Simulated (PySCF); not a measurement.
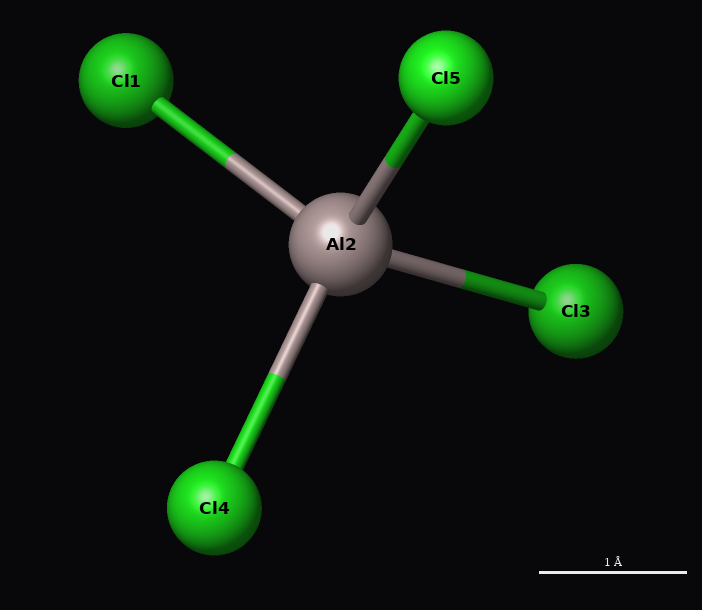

Orthographic view with a scale bar. State: charge −1, singlet. The geometry was computed by an optimisation with GFN2-xTB. No frequency run is at hand to confirm it as a minimum.

Give an XYZ file in the frame of the picture: x to the right, y up, z towards the viewer, origin at the mean of the atomic positions.

```xyz
5
AlCl4
Cl  -1.46   1.12  -1.04
Al   0.00   0.00   0.00
Cl   1.60  -0.46  -1.30
Cl  -0.86  -1.79   0.71
Cl   0.72   1.13   1.63
```

The TDDFT wB97X-D/def2-SVPD run behind this (5 atoms in its input) took 11 s on one thread (processor not recorded).
